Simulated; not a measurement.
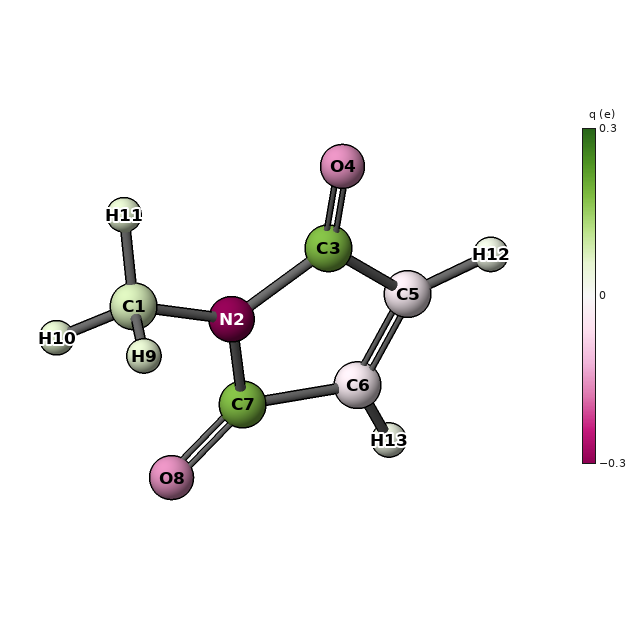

Atoms are coloured by their Mulliken charges. The geometry was computed by an optimisation with PBE-D4/def2-SVP. No frequency run is at hand to confirm it as a minimum. Level of theory: RKS PBE-D4/def2-SVP.

**Which atom carries the highest charge (most positive or least negative)?**

C3, C7 (0.17 e).

**And the lowest?**

N2 (−0.29 e).

List the Mulliken charges.

```csv
atom,value (e)
C1,0.08
N2,−0.29
C3,0.17
O4,−0.15
C5,−0.03
C6,−0.03
C7,0.17
O8,−0.15
H9,0.06
H10,0.06
H11,0.06
H12,0.03
H13,0.03
```

Mulliken values depend strongly on the basis set and can even reverse the polarity of a bond.

Timing: the run behind this (13 atoms in its input) took 28 s (wall time) on 2 threads of AMD EPYC 7R13. The host was shared, and the program was a development build.
